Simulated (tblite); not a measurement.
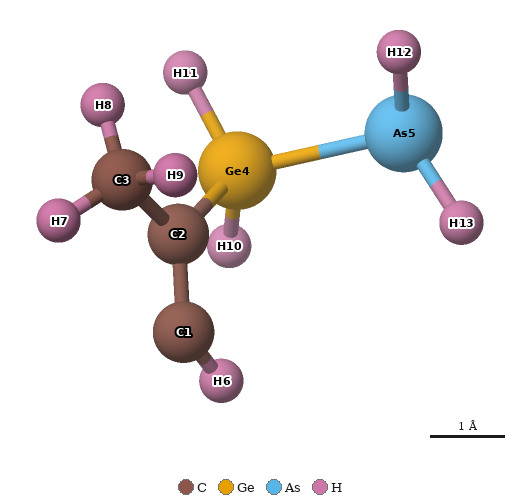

The starting structure (ball-and-stick view, seen at a tilt; atoms are numbered from 1 in the order of the input). Sticks mark near contacts.

Geometry relaxation of C3H8AsGe (part 1 of 3)

System: C3H8AsGe, multiplicity 2.
Method: GFN2-xTB geometry optimisation, gas phase (tblite 0.8.0).

It belongs to a series of runs on one base structure; here: H removed from sp2 C.

## Log
```
step      E/eV     max force
  0    -398.03605    3.939
  1    -398.29213    3.090
  2    -398.53192    1.532
  3    -398.78505    1.135
  4    -398.92834    1.313
  5    -399.02602    0.813
  6    -399.07613    0.543
  7    -399.10484    0.469
  8    -399.12013    0.363
  9    -399.13291    0.266
 10    -399.13971    0.219
 11    -399.14455    0.225
 12    -399.14959    0.161
 13    -399.15473    0.222
 14    -399.15893    0.199
 15    -399.16220    0.160
 16    -399.16471    0.137
 17    -399.16668    0.109
 18    -399.16842    0.128
 19    -399.16992    0.090
 20    -399.17113    0.083
 21    -399.17205    0.072
 22    -399.17281    0.074
 23    -399.17369    0.081
 24    -399.17489    0.103
 25    -399.17619    0.091
 26    -399.17723    0.066
 27    -399.17794    0.081
 28    -399.17863    0.099
 29    -399.17965    0.106
 30    -399.18089    0.087
 31    -399.18192    0.068
 32    -399.18262    0.085
 33    -399.18323    0.088
 34    -399.18386    0.068
 35    -399.18449    0.059
 36    -399.18511    0.056
 37    -399.18587    0.080
 38    -399.18723    0.117
 39    -399.19022    0.154
 40    -399.19628    0.348
 41    -399.20409    0.460
 42    -399.22019    0.394
 43    -399.20677    0.910
 44    -399.24155    0.479
 45    -399.25894    0.496
 46    -399.31507    0.578
 47    -399.34388    0.768
 48    -399.35761    0.568
 49    -399.37852    0.366
 50    -399.39697    0.879
 51    -399.42363    0.372
 52    -399.44628    0.347
 53    -399.46281    0.502
 54    -399.47567    0.406
 55    -399.49392    0.242
 56    -399.50152    0.202
 57    -399.50675    0.290
 58    -399.51065    0.182
 59    -399.51584    0.224
 60    -399.52197    0.284
 61    -399.52963    0.278
 62    -399.53554    0.233
 63    -399.54015    0.212
 64    -399.54358    0.174
 65    -399.54637    0.173
 66    -399.54874    0.137
 67    -399.55081    0.117
 68    -399.55294    0.116
 69    -399.55516    0.103
 70    -399.55712    0.113
 71    -399.55861    0.124
 72    -399.55982    0.098
 73    -399.56096    0.085
 74    -399.56222    0.101
 75    -399.56363    0.144
 76    -399.56505    0.137
 77    -399.56620    0.065
 78    -399.56696    0.060
 79    -399.56742    0.056
 80    -399.56763    0.041
 81    -399.56770    0.022
 82    -399.56775    0.019
 83    -399.56780    0.030
 84    -399.56787    0.046
 85    -399.56796    0.049
 86    -399.56809    0.040
 87    -399.56830    0.039
 88    -399.56862    0.054
 89    -399.56909    0.065
 90    -399.56966    0.081
 91    -399.57022    0.073
 92    -399.57071    0.055
 93    -399.57109    0.053
 94    -399.57141    0.060
 95    -399.57163    0.042
 96    -399.57177    0.034
 97    -399.57187    0.027
 98    -399.57200    0.039
 99    -399.57223    0.049
100    -399.57277    0.074
101    -399.57102    0.288
102    -399.57297    0.287
103    -399.57319    0.100
104    -399.57482    0.062
105    -399.57546    0.134
106    -399.57637    0.139
107    -399.57724    0.054
108    -399.57737    0.299
109    -399.57874    0.072
110    -399.57947    0.058
111    -399.57910    0.278
112    -399.58188    0.070
113    -399.58328    0.072
114    -399.58565    0.290
115    -399.58822    0.068
116    -399.58996    0.087
117    -399.59033    0.288
118    -399.59188    0.063
119    -399.59237    0.046
120    -399.59310    0.114
121    -399.59348    0.101
122    -399.59366    0.052
123    -399.59386    0.085
124    -399.59401    0.066
125    -399.59416    0.045
126    -399.59441    0.042
127    -399.59482    0.052
128    -399.59535    0.060
129    -399.59581    0.045
130    -399.59615    0.043
131    -399.59648    0.086
132    -399.59707    0.108
133    -399.59832    0.126
134    -399.59980    0.099
135    -399.60167    0.088
136    -399.60328    0.193
137    -399.60436    0.262
138    -399.60544    0.178
139    -399.60645    0.310
140    -399.60767    0.109
141    -399.60855    0.110
142    -399.61034    0.119
143    -399.61168    0.080
144    -399.61244    0.052
145    -399.61311    0.123
146    -399.61366    0.150
147    -399.61493    0.107
148    -399.61631    0.119
149    -399.61749    0.099
150    -399.61882    0.167
151    -399.62130    0.115
152    -399.62300    0.135
153    -399.62385    0.231
154    -399.62458    0.326
155    -399.62683    0.078
156    -399.62797    0.049
157    -399.62818    0.251
158    -399.62960    0.060
159    -399.63026    0.050
160    -399.63092    0.182
161    -399.63176    0.037
162    -399.63207    0.049
163    -399.63246    0.059
164    -399.63285    0.063
165    -399.63323    0.124
166    -399.63416    0.185
167    -399.63513    0.232
168    -399.63620    0.108
169    -399.63720    0.067
170    -399.63839    0.105
171    -399.64013    0.224
172    -399.64132    0.194
173    -399.64212    0.218
174    -399.64285    0.069
175    -399.64327    0.061
176    -399.64376    0.051
177    -399.64422    0.053
178    -399.64479    0.050
179    -399.64535    0.052
180    -399.64583    0.052
181    -399.64630    0.064
182    -399.64686    0.084
183    -399.64736    0.110
184    -399.64781    0.119
185    -399.64822    0.082
186    -399.64852    0.044
187    -399.64867    0.029
188    -399.64879    0.024
189    -399.64893    0.030
190    -399.64908    0.038
191    -399.64920    0.030
192    -399.64931    0.030
193    -399.64944    0.037
194    -399.64966    0.047
195    -399.65001    0.053
196    -399.65048    0.063
197    -399.65087    0.051
198    -399.65117    0.027
199    -399.65140    0.039
200    -399.65156    0.038
201    -399.65168    0.027
202    -399.65178    0.022
203    -399.65183    0.014
204    -399.65187    0.011
205    -399.65189    0.007
```

## Trajectory as extended XYZ (Å, eV, eV/Å), 36 of the 206 frames kept, from step=0 to step=205
```
13
Properties=species:S:1:pos:R:3:forces:R:3 step=0 energy=-398.03605
C     1.0252   -1.5360   -0.7488   -1.1980   1.4470   1.5710
C     0.7760   -0.4171   -0.0658    2.3670  -2.5820  -1.8020
C     1.7566    0.6937   -0.2377   -0.4770   1.2680  -0.7360
Ge   -0.7432   -0.2965    1.1059   -0.4470  -0.0880  -0.1040
As   -2.5954    0.4578   -0.1783   -1.9960   0.3630   0.8260
H     0.4060   -2.4154   -0.7190    0.1170  -0.2310  -0.2590
H     2.7900    0.3482   -0.3606   -0.3660   0.0670   0.3850
H     1.6443    1.4314    0.5856    0.3120  -0.2840  -0.6310
H     1.4845    1.1532   -1.2317    0.3420   0.1320   1.0040
H    -0.9586   -1.7368    1.6729   -0.0820   0.6020  -0.0490
H    -0.5132    0.7283    2.2349   -0.0060  -0.2670  -0.0260
H    -2.2641    1.9426   -0.5882    0.4540  -1.0220  -0.3580
H    -2.8124   -0.3531   -1.4869    0.9800   0.5970   0.1760
13
Properties=species:S:1:pos:R:3:forces:R:3 step=6 energy=-399.07613
C     0.9855   -1.6107   -0.7292    0.0040  -0.2990   0.0730
C     0.9270   -0.4953   -0.1210   -0.3490   0.2490  -0.3330
C     1.7671    0.7315   -0.2772   -0.0090  -0.0210  -0.0320
Ge   -0.8129   -0.2501    1.0128   -0.3060   0.1540  -0.0260
As   -2.9028    0.5055   -0.0678    0.3870  -0.0620  -0.2320
H     0.3944   -2.5095   -0.7541    0.2260   0.1860   0.0040
H     2.7991    0.3964   -0.3181    0.1700   0.2240  -0.1480
H     1.6627    1.4387    0.5505   -0.1130  -0.2170  -0.0350
H     1.5004    1.2561   -1.2080    0.1450  -0.2150   0.2810
H    -0.9844   -1.6415    1.6808   -0.0970   0.1990  -0.0320
H    -0.5195    0.6719    2.2452   -0.0100  -0.1290  -0.0560
H    -2.1917    1.7243   -0.6376   -0.0890  -0.1750   0.1280
H    -2.6293   -0.2168   -1.3941    0.0410   0.1060   0.4080
13
Properties=species:S:1:pos:R:3:forces:R:3 step=12 energy=-399.14959
C     1.0001   -1.6275   -0.7056    0.0400  -0.1010  -0.0770
C     0.8916   -0.4774   -0.1835   -0.0210  -0.0950   0.0880
C     1.7706    0.7191   -0.2808   -0.0330   0.0970  -0.0740
Ge   -0.8499   -0.2206    0.9930    0.0780   0.0740  -0.0790
As   -2.9013    0.5044   -0.0505    0.0470   0.0440  -0.1270
H     0.4224   -2.5222   -0.7591    0.0560  -0.0480   0.0040
H     2.8170    0.4327   -0.3371    0.0400  -0.0880   0.0190
H     1.6359    1.3938    0.5605   -0.0530  -0.0120   0.0990
H     1.5231    1.2558   -1.1937   -0.0170   0.1360  -0.0840
H    -1.0201   -1.5849    1.6688   -0.1070  -0.0290  -0.0080
H    -0.5243    0.6441    2.2321    0.0160   0.0450   0.0300
H    -2.1859    1.6987   -0.6244   -0.0520   0.0440   0.0760
H    -2.5836   -0.2155   -1.3374    0.0050  -0.0680   0.1330
13
Properties=species:S:1:pos:R:3:forces:R:3 step=18 energy=-399.16842
C     1.0171   -1.6456   -0.7127    0.0280   0.0310  -0.0180
C     0.9001   -0.4909   -0.2056   -0.0350  -0.0390  -0.0500
C     1.7601    0.7228   -0.2939    0.0180  -0.0390   0.0400
Ge   -0.8428   -0.1984    0.9757   -0.0190  -0.0090   0.0720
As   -2.8972    0.5186   -0.0524   -0.0440   0.0120   0.1200
H     0.4607   -2.5524   -0.7592    0.0430  -0.0550   0.0030
H     2.8055    0.4279   -0.3388    0.0550   0.0130  -0.0210
H     1.6114    1.3612    0.5746    0.0010   0.0430   0.0220
H     1.5268    1.2935   -1.1930   -0.0550  -0.0130   0.0130
H    -1.0784   -1.5602    1.6505   -0.0350  -0.0050  -0.0190
H    -0.5156    0.6516    2.2322    0.0350   0.0160  -0.0110
H    -2.1967    1.7223   -0.6056   -0.0100   0.0520  -0.0780
H    -2.5554   -0.2500   -1.2895    0.0170  -0.0070  -0.0730
13
Properties=species:S:1:pos:R:3:forces:R:3 step=23 energy=-399.17369
C     1.0269   -1.6538   -0.7234   -0.0170   0.0210   0.0470
C     0.9002   -0.5006   -0.2182    0.0630   0.0180   0.0480
C     1.7590    0.7188   -0.2908   -0.0250  -0.0120  -0.0050
Ge   -0.8447   -0.1926    0.9844    0.0170  -0.0130  -0.0390
As   -2.8978    0.5290   -0.0409    0.0130   0.0170  -0.0460
H     0.4929   -2.5756   -0.7600    0.0460   0.0070  -0.0300
H     2.8093    0.4316   -0.3445   -0.0670   0.0380  -0.0120
H     1.6070    1.3573    0.5806    0.0220  -0.0660  -0.0080
H     1.5116    1.2989   -1.1812   -0.0050  -0.0320   0.0030
H    -1.1098   -1.5584    1.6418   -0.0070   0.0150   0.0200
H    -0.4985    0.6611    2.2335    0.0220  -0.0220   0.0090
H    -2.2119    1.7379   -0.6197   -0.0280  -0.0250  -0.0210
H    -2.5484   -0.2531   -1.2795   -0.0330   0.0550   0.0350
13
Properties=species:S:1:pos:R:3:forces:R:3 step=29 energy=-399.17965
C     1.0464   -1.6642   -0.7158    0.0740  -0.0750  -0.0120
C     0.9164   -0.5164   -0.2095   -0.0540  -0.0110   0.0080
C     1.7500    0.7125   -0.2884    0.0300   0.0570  -0.0050
Ge   -0.8445   -0.1850    0.9809    0.0010   0.0270  -0.0110
As   -2.9028    0.5533   -0.0323   -0.0020   0.0290  -0.0190
H     0.5564   -2.6055   -0.7775   -0.0110  -0.0180  -0.0010
H     2.8018    0.4511   -0.3638    0.0670  -0.0400  -0.0280
H     1.6079    1.3303    0.5953   -0.0130   0.0530   0.0440
H     1.4807    1.2953   -1.1694   -0.0520   0.0080   0.0060
H    -1.1529   -1.5417    1.6413    0.0100   0.0070   0.0170
H    -0.4672    0.6537    2.2361   -0.0140  -0.0310  -0.0060
H    -2.2398    1.7515   -0.6532    0.0150   0.0130   0.0240
H    -2.5567   -0.2345   -1.2616   -0.0510  -0.0210  -0.0170
13
Properties=species:S:1:pos:R:3:forces:R:3 step=35 energy=-399.18449
C     1.0873   -1.6834   -0.6979   -0.0150   0.0280   0.0100
C     0.9298   -0.5336   -0.2033    0.0340  -0.0140   0.0000
C     1.7473    0.7107   -0.2810   -0.0170  -0.0360  -0.0080
Ge   -0.8437   -0.1796    0.9683   -0.0420  -0.0210   0.0020
As   -2.9085    0.5833   -0.0334   -0.0080  -0.0130   0.0330
H     0.6065   -2.6275   -0.7901    0.0210   0.0020   0.0390
H     2.8004    0.4577   -0.3925   -0.0220   0.0430  -0.0050
H     1.6143    1.3240    0.6107    0.0330  -0.0460  -0.0150
H     1.4333    1.2918   -1.1486    0.0140   0.0310   0.0020
H    -1.1758   -1.5229    1.6483    0.0030  -0.0120  -0.0260
H    -0.4491    0.6331    2.2340   -0.0180   0.0180  -0.0280
H    -2.2485    1.7720   -0.6716    0.0450   0.0090  -0.0010
H    -2.5977   -0.2251   -1.2605   -0.0290   0.0100  -0.0020
13
Properties=species:S:1:pos:R:3:forces:R:3 step=41 energy=-399.20409
C     1.2615   -1.7967   -0.5960    0.0120  -0.0760  -0.0930
C     1.0796   -0.6236   -0.2544    0.1660   0.0600  -0.0480
C     1.7282    0.7014   -0.2865    0.0770   0.1860  -0.0250
Ge   -0.9268   -0.1825    0.8716    0.0480   0.0130   0.0500
As   -2.9821    0.7718    0.0095    0.1410   0.1520  -0.1350
H     0.9576   -2.8020   -0.7253    0.0020   0.0670   0.0880
H     2.7775    0.5937   -0.5774   -0.1990   0.0480  -0.1170
H     1.7117    1.1691    0.7044   -0.1190  -0.0780  -0.1770
H     1.2004    1.3569   -1.0014    0.2630  -0.2420   0.2900
H    -1.3435   -1.4777    1.6099   -0.0320  -0.0950   0.0510
H    -0.4206    0.5926    2.1412   -0.1330   0.0150  -0.0050
H    -2.1753    1.8401   -0.7238   -0.1980  -0.1880   0.0550
H    -2.8726   -0.1428   -1.1894   -0.0260   0.1380   0.0650
13
Properties=species:S:1:pos:R:3:forces:R:3 step=47 energy=-399.34388
C     1.4629   -1.9324   -0.4752    0.0500   0.7650   0.0500
C     1.4214   -0.7274   -0.3480    0.2650  -0.5410  -0.3000
C     1.7583    0.6922   -0.2998    0.0160  -0.0640   0.0070
Ge   -1.0892   -0.2376    0.7540   -0.2140  -0.1950  -0.0080
As   -3.0695    1.0723    0.0510    0.0920  -0.2990   0.0630
H     1.4022   -2.9814   -0.5462   -0.0720   0.1280   0.0280
H     2.6836    0.8499   -0.8808   -0.3540   0.0530   0.3760
H     1.8828    0.9576    0.7566    0.2410   0.0500  -0.2510
H     0.9638    1.3472   -0.6926    0.2150  -0.3970  -0.0510
H    -1.5088   -1.5271    1.5966   -0.0920   0.1810   0.0580
H    -0.4862    0.5601    1.9928   -0.1320  -0.0330   0.0260
H    -2.0933    1.7946   -0.8166   -0.0380   0.2720  -0.1550
H    -3.3322    0.1325   -1.1095    0.0230   0.0800   0.1570
13
Properties=species:S:1:pos:R:3:forces:R:3 step=53 energy=-399.46281
C     1.5971   -1.9679   -0.4534    0.0490  -0.4730  -0.1180
C     1.6347   -0.7727   -0.4334   -0.0470   0.4530   0.2120
C     1.7773    0.6624   -0.2917    0.1280  -0.0890  -0.2050
Ge   -1.1676   -0.2914    0.7312    0.2310  -0.0240   0.0730
As   -3.0289    1.1292    0.0840    0.0180   0.3110  -0.0310
H     1.5858   -3.0177   -0.5296   -0.0380   0.1130  -0.0080
H     2.5978    0.9748   -0.9396    0.0720   0.1500   0.1890
H     1.9813    0.8910    0.7582    0.0620   0.0620  -0.2220
H     0.8778    1.2026   -0.6040    0.0440  -0.1550   0.0370
H    -1.6728   -1.4594    1.6480   -0.2430  -0.0060   0.0820
H    -0.5341    0.5106    1.9707   -0.1280  -0.0520  -0.1640
H    -2.1832    1.9009   -0.9322   -0.1230  -0.1500   0.2400
H    -3.4696    0.2380   -1.0261   -0.0240  -0.1400  -0.0840
```

Run time: the GFN2-xTB geometry optimisation behind this (13 atoms in its input) needed 1.2 s on one thread of Arm Neoverse V1, with a peak memory of 0.18 GiB. The host was shared with other jobs, which can slow a run.
